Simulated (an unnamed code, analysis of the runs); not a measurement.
# linear Si chain: one bond drawn out, part 3 of 4

How fast does the current decay across a gap in a linear Si chain?

unnamed code; DFT revPBE, plane waves, PAW; relaxation of a chain's period (the session's first sound run).

So far, conductance of the junction (G₀): step 4 (transmission, stretch of the bond -0.2 Å) 2.88; step 5 (stretch of the bond 0.3 Å) 2.71.

## (6) Conductance and thermopower from T(E)

This step: Landauer integrals over the computed T(E), interpolated linearly between its energies (analysis of the runs above).

Conductance and thermopower are moments of T(E) over the thermal window; sliding the window along E stands for a gate that leaves T(E) rigid.

This step gave:

```yaml
conductance_at_300_k_interpolated_from_t_e: 2.712 G₀
thermopower_at_300_k: 0.001350 μV/K
lorenz_number_over_l0: 0.9979
```

T(E) held rigid; rough near sharp steps of T(E). Conductance at 300 K against shift of the leads' level:

```csv
shift of the leads' level (eV),conductance at 300 K (G₀)
-1.2,0.472
-1.0,1.60
-0.8,2.17
-0.6,2.40
-0.4,2.58
-0.2,2.68
0.0,2.71
0.2,2.70
0.4,2.67
0.6,2.64
0.8,2.63
1.0,2.63
1.2,2.63
1.4,2.64
1.6,2.65
```

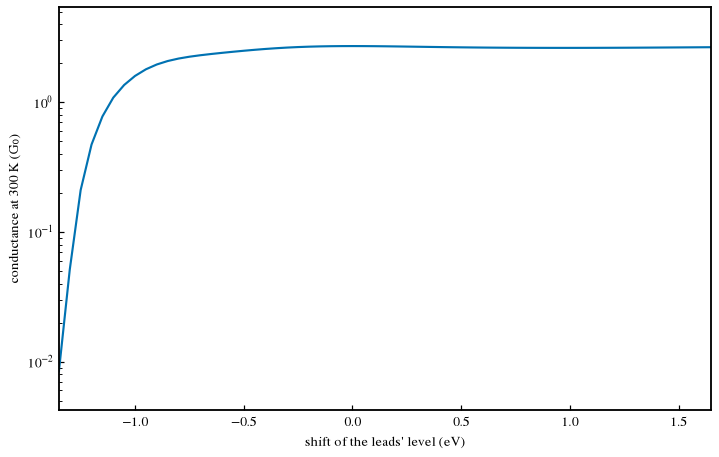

Conductance at 300 K against shift of the leads' level.

T(E) held rigid; rough near sharp steps of T(E). Thermopower at 300 K against shift of the leads' level:

```csv
shift of the leads' level (eV),thermopower at 300 K (μV/K)
-1.2,-86.9
-1.0,-20.0
-0.8,-5.59
-0.6,-2.89
-0.4,-2.09
-0.2,-0.873
0.0,0.00135
0.2,0.378
0.4,0.389
0.6,0.245
0.8,0.0981
1.0,-0.0172
1.2,-0.107
1.4,-0.167
1.6,-0.186
```

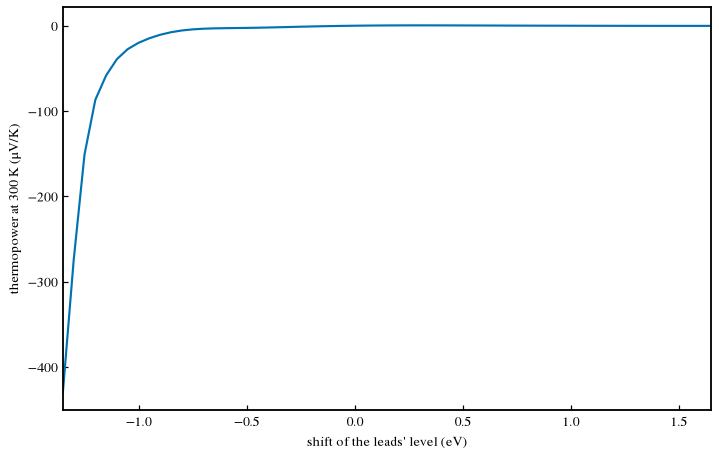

Thermopower at 300 K, plotted against shift of the leads' level.

The two levels move by half the bias each and T(E) is held rigid. The current from the zero-bias T(E) by bias:

```csv
bias (V),current from the zero-bias T(E) (μA)
0.000,0
0.100,21.0
0.200,42.0
0.300,62.9
0.400,83.8
0.500,105
0.600,125
0.700,146
0.800,166
0.900,186
1.000,206
1.100,226
1.200,246
1.300,265
1.400,285
1.500,304
1.600,322
1.700,341
1.800,359
1.900,376
2.000,393
```

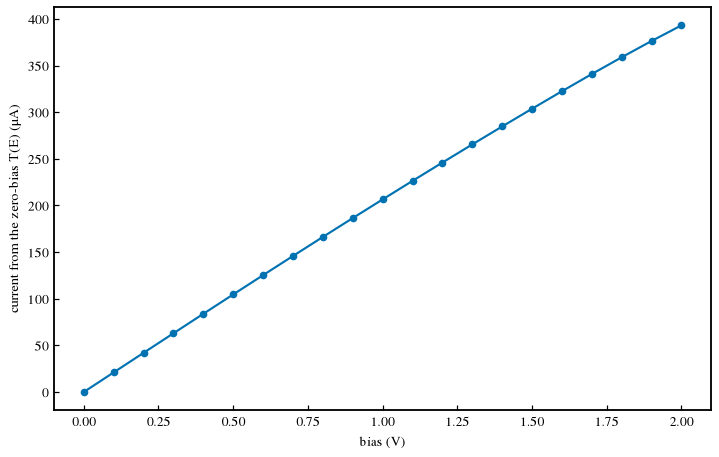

Current from the zero-bias T(E), plotted against bias.

By hand, Mott's formula: S = −(π²k²T/3e) d ln T/dE, and π²k²T/3e = 7.33 μV/K × eV at 300 K. The computed T is 2.71 at -0.075 eV and 2.71 at +0.065 eV, so d ln T/dE ≈ 5.3e-4 per eV and S ≈ -0.00386 μV/K, against 0.00135 from the integrals.

The thermopower is 0.00135 μV/K. The Lorenz ratio is 1.00, where the Wiedemann-Franz law gives 1. Moving the level by up to 0.1 eV either way gives -0.37 to 0.25 μV/K.

## (7) The open system, stretch of the bond 0.7 Å

This step: DFT revPBE, plane waves, PAW; transmission of a junction in a chain (unnamed code).

The bond is now opened by 0.7 Å, the other bonds kept.

The cell differs from the one that the last finished run ended in (c 33.861 → 34.261 Å).

File input.yaml:

```yaml
crystal:
  lattice:
    - [7.5, 0.0, 0.0]
    - [0.0, 7.5, 0.0]
    - [0.0, 0.0, 34.2606339561]
  atoms:
    - { symbol: Si, position: [0.5, 0.5, 0.0] }
    - { symbol: Si, position: [0.5, 0.5, 0.065304559] }
    - { symbol: Si, position: [0.5, 0.5, 0.130609118] }
    - { symbol: Si, position: [0.5, 0.5, 0.195913677] }
    - { symbol: Si, position: [0.5, 0.5, 0.261218237] }
    - { symbol: Si, position: [0.5, 0.5, 0.326522796] }
    - { symbol: Si, position: [0.5, 0.5, 0.391827355] }
    - { symbol: Si, position: [0.5, 0.5, 0.477563527] }
    - { symbol: Si, position: [0.5, 0.5, 0.542868086] }
    - { symbol: Si, position: [0.5, 0.5, 0.608172645] }
    - { symbol: Si, position: [0.5, 0.5, 0.673477204] }
    - { symbol: Si, position: [0.5, 0.5, 0.738781763] }
    - { symbol: Si, position: [0.5, 0.5, 0.804086323] }
    - { symbol: Si, position: [0.5, 0.5, 0.869390882] }
    - { symbol: Si, position: [0.5, 0.5, 0.934695441] }
kpoints:
  mp_grid: { grid: [1, 1, 4] }
scf:
  occupations: { method: fermi_dirac, width: 0.05 }
hamiltonian:
  xc: revpbe
output:
  transmission:
    e_range: [-2, 2]
    de: 0.035
    kmesh: [1, 1]
    reduced_basis: true
    leads: [[14, 0]]
  dos: { projected: true, e_range: [-4, 3] }
  write_potential: true
  write_density: true
  volumetric_format: npy
```

The run is started by

```console
dft run input.yaml --threads 4 --pin off --max-ram 8192MiB --backend cpu --events-out ev --progress --plain --runs-dir out
```

Numbers of over 12 decimals in the logs are rounded to 6 here.

The program printed:

```text
[...]
Crystal: 15 atoms, lattice volume = 1927.161 Å³
Basis set: ecut = 420 eV, 37683 PW (Γ)
Bands: 45, of which v1, the nominal top of the filled ones, is band 30 counted from 1 (29 counted from 0)
Symmetry: 16 space group operations
[...]
k-points: 3 of 4
[...]
basis      : 497 plane waves across, 43 finite elements along
  points     : 1, standing for a mesh of 1 x 1
[...]
filled         : 17.5 meV over the level at which it is neutral
    channels       : 3.000000e0 a spin
[...]
junction   : crystal 0 to crystal 0, -1.82 to 30.21 Å
    transmission   : 1.756149e0 a spin
[...]
conductance    : 2.4126e14 S/m² at 300 K (2.4122e14 on every other energy)
[...]
resistance     : 1.7249e-3 Ω µm² beyond half of each lead's own
[key lines of the parts left out:]
SCF converged after 10 iterations
Free energy (F): -9541.309378 eV
Fermi energy:    -3.246668 eV
```

Elapsed: 31 s, on 4 threads of Arm Neoverse V1, shared host; peak memory 2.2 GiB; 1.9 min of CPU time.

Transmission, one spin against energy, zero at the Fermi level:

```csv
energy (eV),"transmission, one spin"
-2.000,0
-1.790,0
-1.615,0
-1.405,0
-1.195,0.0988
-0.985,0.463
-0.810,0.785
-0.600,1.05
-0.390,1.38
-0.215,1.65
-0.005,1.76
0.205,1.69
0.415,1.61
0.590,1.56
0.800,1.55
1.010,1.55
1.185,1.57
1.395,1.60
1.605,1.64
1.815,1.69
```

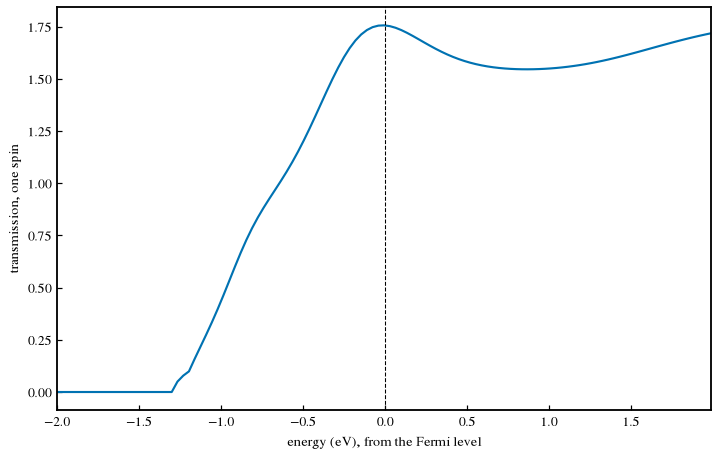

Transmission, one spin against energy.

The conductance is 1.75 G₀, with 3 channels a spin open in the lead. The conductance is 0.65 times that of the last run that gave one. The lead's Hamiltonian steps by 16.5 meV, which the program lets pass, though it counts in the error estimate.

## (8) Transmission between the leads, stretch of the bond 1.2 Å

The bond is now opened by 1.2 Å, the other bonds kept.

The cell differs from the one that the last finished run ended in (c 34.261 → 34.761 Å).

input.yaml, the sections that differ from step 7:

```yaml
crystal:
  lattice:
    - [7.5, 0.0, 0.0]
    - [0.0, 7.5, 0.0]
    - [0.0, 0.0, 34.7606339561]
  atoms:
    - { symbol: Si, position: [0.5, 0.5, 0.0] }
    - { symbol: Si, position: [0.5, 0.5, 0.064365213] }
    - { symbol: Si, position: [0.5, 0.5, 0.128730425] }
    - { symbol: Si, position: [0.5, 0.5, 0.193095638] }
    - { symbol: Si, position: [0.5, 0.5, 0.257460851] }
    - { symbol: Si, position: [0.5, 0.5, 0.321826063] }
    - { symbol: Si, position: [0.5, 0.5, 0.386191276] }
    - { symbol: Si, position: [0.5, 0.5, 0.485078299] }
    - { symbol: Si, position: [0.5, 0.5, 0.549443511] }
    - { symbol: Si, position: [0.5, 0.5, 0.613808724] }
    - { symbol: Si, position: [0.5, 0.5, 0.678173937] }
    - { symbol: Si, position: [0.5, 0.5, 0.742539149] }
    - { symbol: Si, position: [0.5, 0.5, 0.806904362] }
    - { symbol: Si, position: [0.5, 0.5, 0.871269575] }
    - { symbol: Si, position: [0.5, 0.5, 0.935634787] }
# kpoints, scf, hamiltonian, output: as in step 7
```

The program printed:

```text
[...]
Crystal: 15 atoms, lattice volume = 1955.286 Å³
Basis set: ecut = 420 eV, 38309 PW (Γ)
Bands: 45, of which v1, the nominal top of the filled ones, is band 30 counted from 1 (29 counted from 0)
Symmetry: 16 space group operations
[...]
k-points: 3 of 4
[...]
basis      : 497 plane waves across, 44 finite elements along
  points     : 1, standing for a mesh of 1 x 1
[...]
filled         : 25.6 meV over the level at which it is neutral
    channels       : 3.000000e0 a spin
[...]
junction   : crystal 0 to crystal 0, -1.82 to 30.71 Å
    transmission   : 6.889911e-1 a spin
[...]
conductance    : 9.4426e13 S/m² at 300 K (9.4394e13 on every other energy)
[...]
resistance     : 8.1704e-3 Ω µm² beyond half of each lead's own
[key lines of the parts left out:]
SCF converged after 11 iterations
Free energy (F): -9541.157397 eV
Fermi energy:    -3.249536 eV
```

It took 32 s on 4 threads; peak memory 2.2 GiB.

The conductance is 0.686 G₀, with 3 channels a spin open in the lead. The conductance is 0.39 times that of the last run that gave one. The lead's Hamiltonian steps by 28.4 meV, which the program calls too much for a lead.

## (9) The open system, stretch of the bond 1.8 Å

The bond is now opened by 1.8 Å, the other bonds kept.

The cell differs from the one that the last finished run ended in (c 34.761 → 35.361 Å).

File input.yaml:

```yaml
crystal:
  lattice:
    - [7.5, 0.0, 0.0]
    - [0.0, 7.5, 0.0]
    - [0.0, 0.0, 35.3606339561]
  atoms:
    - { symbol: Si, position: [0.5, 0.5, 0.0] }
    - { symbol: Si, position: [0.5, 0.5, 0.063273062] }
    - { symbol: Si, position: [0.5, 0.5, 0.126546125] }
    - { symbol: Si, position: [0.5, 0.5, 0.189819187] }
    - { symbol: Si, position: [0.5, 0.5, 0.253092249] }
    - { symbol: Si, position: [0.5, 0.5, 0.316365312] }
    - { symbol: Si, position: [0.5, 0.5, 0.379638374] }
    - { symbol: Si, position: [0.5, 0.5, 0.493815501] }
    - { symbol: Si, position: [0.5, 0.5, 0.557088564] }
    - { symbol: Si, position: [0.5, 0.5, 0.620361626] }
    - { symbol: Si, position: [0.5, 0.5, 0.683634688] }
    - { symbol: Si, position: [0.5, 0.5, 0.746907751] }
    - { symbol: Si, position: [0.5, 0.5, 0.810180813] }
    - { symbol: Si, position: [0.5, 0.5, 0.873453875] }
    - { symbol: Si, position: [0.5, 0.5, 0.936726938] }
kpoints:
  mp_grid: { grid: [1, 1, 4] }
scf:
  occupations: { method: fermi_dirac, width: 0.05 }
hamiltonian:
  xc: revpbe
output:
  transmission:
    e_range: [-2, 2]
    de: 0.035
    kmesh: [1, 1]
    reduced_basis: true
    leads: [[14, 0]]
  dos: { projected: true, e_range: [-4, 3] }
  write_potential: true
  write_density: true
  volumetric_format: npy
  elf: true
```

The program printed:

```text
[...]
Crystal: 15 atoms, lattice volume = 1989.036 Å³
Basis set: ecut = 420 eV, 38935 PW (Γ)
Bands: 45, of which v1, the nominal top of the filled ones, is band 30 counted from 1 (29 counted from 0)
Symmetry: 16 space group operations
[...]
k-points: 3 of 4
[...]
basis      : 497 plane waves across, 44 finite elements along
  points     : 1, standing for a mesh of 1 x 1
[...]
filled         : 29.0 meV over the level at which it is neutral
    channels       : 3.000000e0 a spin
[...]
junction   : crystal 0 to crystal 0, -1.82 to 31.31 Å
    transmission   : 1.702559e-1 a spin
[...]
conductance    : 2.3342e13 S/m² at 300 K (2.3336e13 on every other energy)
[...]
resistance     : 4.0420e-2 Ω µm² beyond half of each lead's own
[key lines of the parts left out:]
SCF converged after 12 iterations
Free energy (F): -9541.102698 eV
Fermi energy:    -3.264914 eV
```

Run time: 33 s. Hardware: 4 threads; peak memory 2.2 GiB.

The conductance is 0.169 G₀, with 3 channels a spin open in the lead. The conductance is 0.25 times that of the last run that gave one. The lead's Hamiltonian steps by 32.5 meV, which the program calls too much for a lead.

## (10) Landauer integrals

This step: Landauer integrals over the computed T(E), interpolated linearly between its energies (analysis of the runs above).

Numbers from this step:

- conductance at 300 K, interpolated from T(E): 0.1694 G₀
- thermopower at 300 K: -1.137 μV/K
- Lorenz number over L0: 0.9833

T(E) held rigid; rough near sharp steps of T(E). Table of conductance at 300 K by shift of the leads' level:

```csv
shift of the leads' level (eV),conductance at 300 K (G₀)
-1.25,0.00283
-1.00,0.0249
-0.75,0.0538
-0.50,0.0834
-0.25,0.134
0.00,0.169
0.25,0.163
0.50,0.161
0.75,0.168
1.00,0.180
1.25,0.197
1.50,0.220
```

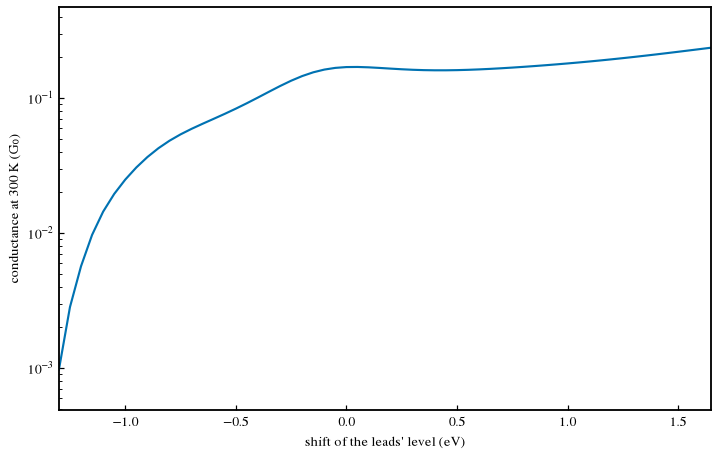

Conductance at 300 K against shift of the leads' level.

T(E) held rigid; rough near sharp steps of T(E). Thermopower at 300 K against shift of the leads' level:

```csv
shift of the leads' level (eV),thermopower at 300 K (μV/K)
-1.25,-121
-1.00,-32.7
-0.75,-14.8
-0.50,-13.3
-0.25,-12.4
0.00,-1.14
0.25,1.45
0.50,-0.590
0.75,-1.76
1.00,-2.36
1.25,-2.94
1.50,-3.37
```

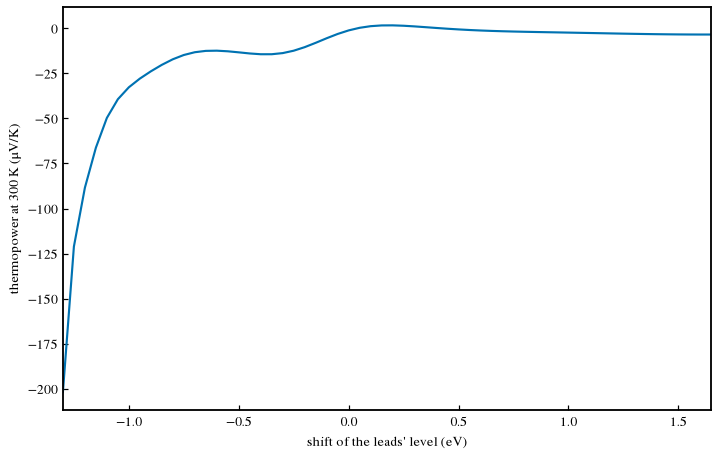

Thermopower at 300 K, plotted against shift of the leads' level.

The two levels move by half the bias each and T(E) is held rigid. Current from the zero-bias T(E) against bias:

```csv
bias (V),current from the zero-bias T(E) (μA)
0.000,0
0.100,1.31
0.200,2.60
0.300,3.87
0.400,5.09
0.500,6.27
0.600,7.40
0.700,8.48
0.800,9.51
0.900,10.5
1.000,11.5
1.100,12.4
1.200,13.3
1.300,14.2
1.400,15.1
1.500,15.9
1.600,16.8
1.700,17.6
1.800,18.5
1.900,19.3
2.000,20.1
```

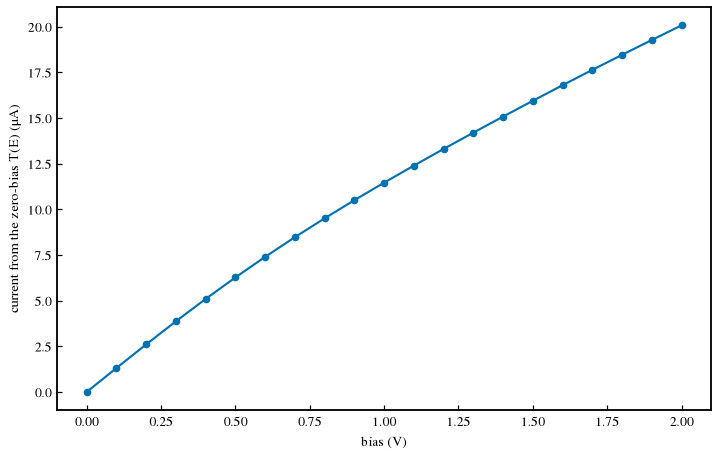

Current from the zero-bias T(E) against bias.

The thermopower is -1.14 μV/K. The Lorenz ratio is 0.98, where the Wiedemann-Franz law gives 1. Moving the level by up to 0.1 eV either way gives -5.5 to 1.2 μV/K.

## (11) The open system, stretch of the bond 2.5 Å

This step: DFT revPBE, plane waves, PAW; transmission of a junction in a chain (unnamed code).

The bond is now opened by 2.5 Å, the other bonds kept.

The cell differs from the one that the last finished run ended in (c 35.361 → 36.061 Å).

File input.yaml:

```yaml
crystal:
  lattice:
    - [7.5, 0.0, 0.0]
    - [0.0, 7.5, 0.0]
    - [0.0, 0.0, 36.0606339561]
  atoms:
    - { symbol: Si, position: [0.5, 0.5, 0.0] }
    - { symbol: Si, position: [0.5, 0.5, 0.062044822] }
    - { symbol: Si, position: [0.5, 0.5, 0.124089643] }
    - { symbol: Si, position: [0.5, 0.5, 0.186134465] }
    - { symbol: Si, position: [0.5, 0.5, 0.248179286] }
    - { symbol: Si, position: [0.5, 0.5, 0.310224108] }
    - { symbol: Si, position: [0.5, 0.5, 0.372268929] }
    - { symbol: Si, position: [0.5, 0.5, 0.503641428] }
    - { symbol: Si, position: [0.5, 0.5, 0.565686249] }
    - { symbol: Si, position: [0.5, 0.5, 0.627731071] }
    - { symbol: Si, position: [0.5, 0.5, 0.689775892] }
    - { symbol: Si, position: [0.5, 0.5, 0.751820714] }
    - { symbol: Si, position: [0.5, 0.5, 0.813865535] }
    - { symbol: Si, position: [0.5, 0.5, 0.875910357] }
    - { symbol: Si, position: [0.5, 0.5, 0.937955178] }
kpoints:
  mp_grid: { grid: [1, 1, 4] }
scf:
  occupations: { method: fermi_dirac, width: 0.05 }
hamiltonian:
  xc: revpbe
output:
  transmission:
    e_range: [-2, 2]
    de: 0.035
    kmesh: [1, 1]
    reduced_basis: true
    leads: [[14, 0]]
  dos: { projected: true, e_range: [-4, 3] }
  write_potential: true
  write_density: true
  volumetric_format: npy
```

The program printed:

```text
[...]
Crystal: 15 atoms, lattice volume = 2028.411 Å³
Basis set: ecut = 420 eV, 39721 PW (Γ)
Bands: 45, of which v1, the nominal top of the filled ones, is band 30 counted from 1 (29 counted from 0)
Symmetry: 16 space group operations
[...]
k-points: 3 of 4
[...]
basis      : 497 plane waves across, 45 finite elements along
  points     : 1, standing for a mesh of 1 x 1
[...]
filled         : 29.8 meV over the level at which it is neutral
    channels       : 3.000000e0 a spin
[...]
junction   : crystal 0 to crystal 0, -1.82 to 32.01 Å
    transmission   : 3.098439e-2 a spin
[...]
conductance    : 4.2566e12 S/m² at 300 K (4.2563e12 on every other energy)
[...]
resistance     : 2.3251e-1 Ω µm² beyond half of each lead's own
[key lines of the parts left out:]
SCF converged after 13 iterations
Free energy (F): -9541.091107 eV
Fermi energy:    -3.288279 eV
```

Elapsed: 35 s, on 4 threads; peak memory 2.3 GiB; 2.1 min of CPU time.

The conductance is 0.0309 G₀, with 3 channels a spin open in the lead. The conductance is 0.18 times that of the last run that gave one. The lead's Hamiltonian steps by 32.8 meV, which the program calls too much for a lead.

[end of part 3 of 4]

[Logs are printed without paths, hosts, clocks, repeated set-up lines and the standing remarks that a program may print on its own settings, such as how far it seeks lower states.]

[Hosts, paths, dates, database ids (printed as entryN), source tags and the programs' standing remarks are cut or masked in the printed files.]
